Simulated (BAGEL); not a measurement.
# B3LYP/6-31G(d) (density fitting with cc-pvqz-jkfit, spherical functions) run of C4H6O (SMILES C=COC=C)

What is the energy change on altering one bond length of C4H6O at B3LYP/6-31G* (density fitting with cc-pvqz-jkfit, spherical functions)? 

Program for the calculation: BAGEL 1.2.2.

1 further run of the same task is left out (set aside as unsound or not needed).

**1. The molecule**

The species is C4H6O (11 atoms), meant as a singlet with charge 0. SMILES: `C=COC=C`. Geometry: relaxed at PBE0-D4/def2-TZVP. This is one conformer, not always the lowest.

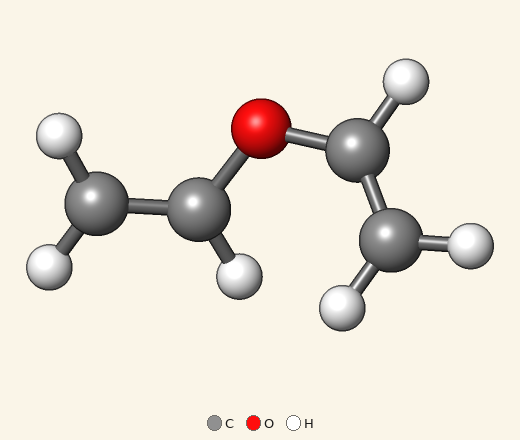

Viewed from a chosen angle; carbon grey, oxygen red, hydrogen white.

**2. The energy at B3LYP/6-31G(d) (density fitting with cc-pvqz-jkfit, spherical functions)**

Contents of input.json:

```json
{ "bagel" : [

{
  "title" : "molecule",
  "basis" : "6-31gs.json",
  "df_basis" : "cc-pvqz-jkfit",
  "angstrom" : "true",
  "geometry" : [
    { "atom" : "C", "xyz" : [   -0.560150,    1.374220,    1.162160 ] },
    { "atom" : "C", "xyz" : [   -0.985810,    0.122900,    1.051000 ] },
    { "atom" : "O", "xyz" : [   -0.508650,   -0.834390,    0.217800 ] },
    { "atom" : "C", "xyz" : [    0.249700,   -0.441100,   -0.841770 ] },
    { "atom" : "C", "xyz" : [    1.205150,   -1.208700,   -1.336880 ] },
    { "atom" : "H", "xyz" : [    0.269950,    1.769030,    0.591660 ] },
    { "atom" : "H", "xyz" : [   -1.047570,    2.029340,    1.870310 ] },
    { "atom" : "H", "xyz" : [   -1.788200,   -0.277460,    1.659390 ] },
    { "atom" : "H", "xyz" : [   -0.031470,    0.518490,   -1.267840 ] },
    { "atom" : "H", "xyz" : [    1.463400,   -2.155000,   -0.878990 ] },
    { "atom" : "H", "xyz" : [    1.733670,   -0.897320,   -2.226850 ] }
  ]
},
{ "title" : "ks", "xc_func" : "b3lyp" },
{ "title" : "print", "file" : "orbitals.molden", "orbitals" : "true" }

]}
```

The basis set 6-31G* is read from a file made from the Basis Set Exchange's data (not shown).

Launch:

```sh
$ BAGEL_NUM_THREADS=1 BAGEL input.json > input.out
```

Log:

```text
* using 1 threads per process

  ===============================================================
  ===============================================================

  *** Geometry ***

  { "atom" : "C", "xyz" : [     -1.058530,      2.596899,      2.196164 ] },
  { "atom" : "C", "xyz" : [     -1.862911,      0.232247,      1.986102 ] },
  { "atom" : "O", "xyz" : [     -0.961209,     -1.576769,      0.411582 ] },
  { "atom" : "C", "xyz" : [      0.471865,     -0.833558,     -1.590715 ] },
  { "atom" : "C", "xyz" : [      2.277403,     -2.284112,     -2.526337 ] },
  { "atom" : "H", "xyz" : [      0.510132,      3.342982,      1.118075 ] },
  { "atom" : "H", "xyz" : [     -1.979620,      3.834897,      3.534374 ] },
  { "atom" : "H", "xyz" : [     -3.379208,     -0.524323,      3.135793 ] },
  { "atom" : "H", "xyz" : [     -0.059470,      0.979804,     -2.395870 ] },
  { "atom" : "H", "xyz" : [      2.765425,     -4.072360,     -1.661050 ] },
  { "atom" : "H", "xyz" : [      3.276161,     -1.695689,     -4.208137 ] },

  Number of auxiliary basis functions:      836

  Since a DF basis is specified, we compute 2- and 3-index integrals:
    o Being stored without compression. Storage requirement is 0.045 GB

  Number of basis functions:       82
  Number of electrons      :       38

    * METHOD: MOLECULE                             0.67

  *** Kohn-Sham DFT ***

    * Removing 20685 points whose weight is below 1.00e-10
    * Grid points: 143281

  === Nuclear Repulsion ===
   162.3506665371

       - DIIS with orbital gradients will be used.

  === KS iteration (b3lyp / 6-31gs.json) ===
      0       -190.42577864          0.15579249           0.42
      1       -177.12664394          0.17685838           0.41
      2       -171.81164099          0.24507046           0.41
      3       -208.29054799          0.15340661           0.41
      4       -228.47611137          0.07886519           0.41
      5       -230.51538116          0.03661786           0.41
      6       -230.52552101          0.03698298           0.41
      7       -231.15157194          0.00923724           0.41
      8       -231.17890084          0.00503099           0.41
      9       -231.19059125          0.00144332           0.41
     10       -231.19145417          0.00030757           0.41
     11       -231.19149589          0.00010259           0.41
     12       -231.19150023          0.00002782           0.41
     13       -231.19150057          0.00000338           0.41
     14       -231.19150057          0.00000350           0.41
     15       -231.19150057          0.00000101           0.41
     16       -231.19150057          0.00000043           0.41
     17       -231.19150057          0.00000013           0.41
     18       -231.19150057          0.00000008           0.41
     19       -231.19150057          0.00000002           0.41
     20       -231.19150057          0.00000002           0.41
     21       -231.19150057          0.00000000           0.41
    * SCF iteration converged.

    * Permanent dipole moment:
           (    0.021184,    -0.294208,     0.054690) a.u.

    * METHOD: KS                                   9.73

    * METHOD: PRINT                                0.01

  ===============================================================
```

Run time: 11 s. Hardware: 1 thread of Arm Neoverse V2, shared host; peak memory 0.55 GiB.

**3. The distorted shape, same level**

Contents of input.json:

```json
{ "bagel" : [

{
  "title" : "molecule",
  "basis" : "6-31gs.json",
  "df_basis" : "cc-pvqz-jkfit",
  "angstrom" : "true",
  "geometry" : [
    { "atom" : "C", "xyz" : [      -0.798743,       1.852891,       1.578783 ] },
    { "atom" : "C", "xyz" : [      -1.224403,       0.601571,       1.467623 ] },
    { "atom" : "O", "xyz" : [      -0.508650,      -0.834390,       0.217800 ] },
    { "atom" : "C", "xyz" : [       0.249700,      -0.441100,      -0.841770 ] },
    { "atom" : "C", "xyz" : [       1.205150,      -1.208700,      -1.336880 ] },
    { "atom" : "H", "xyz" : [       0.031357,       2.247701,       1.008283 ] },
    { "atom" : "H", "xyz" : [      -1.286163,       2.508011,       2.286933 ] },
    { "atom" : "H", "xyz" : [      -2.026793,       0.201211,       2.076013 ] },
    { "atom" : "H", "xyz" : [      -0.031470,       0.518490,      -1.267840 ] },
    { "atom" : "H", "xyz" : [       1.463400,      -2.155000,      -0.878990 ] },
    { "atom" : "H", "xyz" : [       1.733670,      -0.897320,      -2.226850 ] }
  ]
},

{
  "title" : "ks",
  "xc_func" : "b3lyp"
},

{
  "title" : "print",
  "file" : "orbitals.molden",
  "orbitals" : "true"
}

]}
```

The basis set 6-31G* is read from a file made from the Basis Set Exchange's data (not shown).

Launch:

```sh
$ BAGEL_NUM_THREADS=1 BAGEL input.json > input.out
```

Log:

```text
* using 1 threads per process

  ===============================================================
  ===============================================================

  *** Geometry ***

  { "atom" : "C", "xyz" : [     -1.509406,      3.501457,      2.983467 ] },
  { "atom" : "C", "xyz" : [     -2.313786,      1.136804,      2.773406 ] },
  { "atom" : "O", "xyz" : [     -0.961209,     -1.576769,      0.411582 ] },
  { "atom" : "C", "xyz" : [      0.471865,     -0.833558,     -1.590715 ] },
  { "atom" : "C", "xyz" : [      2.277403,     -2.284112,     -2.526337 ] },
  { "atom" : "H", "xyz" : [      0.059256,      4.247539,      1.905379 ] },
  { "atom" : "H", "xyz" : [     -2.430496,      4.739454,      4.321677 ] },
  { "atom" : "H", "xyz" : [     -3.830084,      0.380234,      3.923096 ] },
  { "atom" : "H", "xyz" : [     -0.059470,      0.979804,     -2.395870 ] },
  { "atom" : "H", "xyz" : [      2.765425,     -4.072360,     -1.661050 ] },
  { "atom" : "H", "xyz" : [      3.276161,     -1.695689,     -4.208137 ] },

  Number of auxiliary basis functions:      836

  Since a DF basis is specified, we compute 2- and 3-index integrals:
    o Being stored without compression. Storage requirement is 0.045 GB

  Number of basis functions:       82
  Number of electrons      :       38

    * METHOD: MOLECULE                             0.67

  *** Kohn-Sham DFT ***

    * Removing 19358 points whose weight is below 1.00e-10
    * Grid points: 144608

  === Nuclear Repulsion ===
   146.7745419494

       - DIIS with orbital gradients will be used.

  === KS iteration (b3lyp / 6-31gs.json) ===
      0       -194.52283223          0.13721449           0.42
      1       -180.72954598          0.17443288           0.41
      2       -174.55258444          0.22531251           0.41
      3       -213.25353980          0.13831697           0.41
      4       -229.48368486          0.05293955           0.41
      5       -228.32422732          0.06614907           0.41
      6       -230.49831912          0.03101829           0.41
      7       -231.04635663          0.00941443           0.41
      8       -231.08493940          0.00391403           0.41
      9       -231.09241301          0.00155231           0.41
     10       -231.09313615          0.00076174           0.41
     11       -231.09341655          0.00027698           0.41
     12       -231.09342516          0.00024224           0.41
     13       -231.09345286          0.00004001           0.41
     14       -231.09345311          0.00003387           0.41
     15       -231.09345368          0.00000297           0.41
     16       -231.09345369          0.00000154           0.41
     17       -231.09345369          0.00000030           0.41
     18       -231.09345369          0.00000022           0.41
     19       -231.09345369          0.00000007           0.41
     20       -231.09345369          0.00000002           0.41
     21       -231.09345369          0.00000002           0.41
     22       -231.09345369          0.00000001           0.41
    * SCF iteration converged.

    * Permanent dipole moment:
           (    0.259586,    -1.035230,    -0.470564) a.u.

    * METHOD: KS                                  10.20

    * METHOD: PRINT                                0.01

  ===============================================================
```

It took 11 s on 1 thread of Arm Neoverse V2, shared host; peak memory 0.55 GiB.

**4. Summary of results**

Level: B3LYP/6-31G* (density fitting with cc-pvqz-jkfit, spherical functions).

```
                                                         quantity          value
                                        first shape: total energy  -231.19150 Eh
                                       first shape: dipole moment         0.76 D
                                         first shape: HOMO energy       -6.11 eV
                                         first shape: LUMO energy        0.37 eV
                                       first shape: HOMO–LUMO gap        6.48 eV
                                    distorted shape: total energy  -231.09345 Eh
                                   distorted shape: dipole moment         2.96 D
                                     distorted shape: HOMO energy       -5.79 eV
                                     distorted shape: LUMO energy       -2.31 eV
                                   distorted shape: HOMO–LUMO gap        3.49 eV
energy change with the C2–O3 bond stretched from 1.356 to 2.034 Å       2.668 eV
```

What this shows: With the C2–O3 bond stretched from 1.356 to 2.034 Å the energy rises by 2.67 eV (62 kcal/mol). The first shape isn't relaxed at this level, so the change isn't measured from a minimum. A restricted reference can't describe the breaking bond well at this length.
